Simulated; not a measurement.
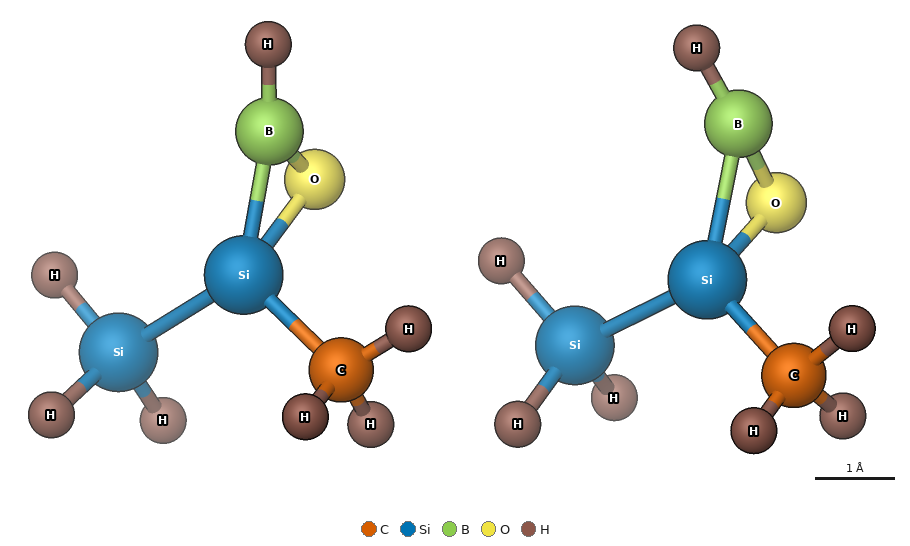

Two geometries of CH7BOSi2, drawn at one scale. One is the start of a relaxation, the other its converged end. A ball-and-stick model, seen from a free direction.

Level of theory: RKS CAM-B3LYP-D4/STO-3G. Settings: no spin polarisation; force threshold 0.02 eV/Å; at most 40 steps.

Which geometry has the lower energy?

Answer. The left one is the relaxed one. The run prepares the start of a later molecular dynamics calculation, from a guessed geometry. The energy falls by 43.0 kcal/mol in 17 accepted moves (18 points after the start). The largest force component goes from 7.1 to 0.011 eV/Å. The line search rejected the trial step at point 17 of the run, counted from 0. The forces were under the threshold at step 11 (counted from 0), but the run went on from there. An H atom moves most after the best rigid fit: 0.44 Å. Largest moves by element: H 0.44 Å, O 0.32 Å, B 0.26 Å, Si 0.13 Å, C 0.10 Å. Some distances before and after: B–Si 2.027 → 1.860 Å, O–Si 1.669 → 1.802 Å, B–O 1.460 → 1.341 Å, H–Si 1.529 → 1.440 Å. Bond angles that change, for instance: Si–B–H 137.2° → 160.7°, O–B–H 153.1° → 133.1°, Si–B–O 54.3° → 66.2°. Among other motions, torsion angles change about B–O by about 55°. The run took 56 s on 1 thread of AMD EPYC 7R13 Processor (Zen 3), on a shared host, peak memory 0.17 GiB.

Limits of the set-up: STO-3G is a minimal basis, so the numbers are rough.
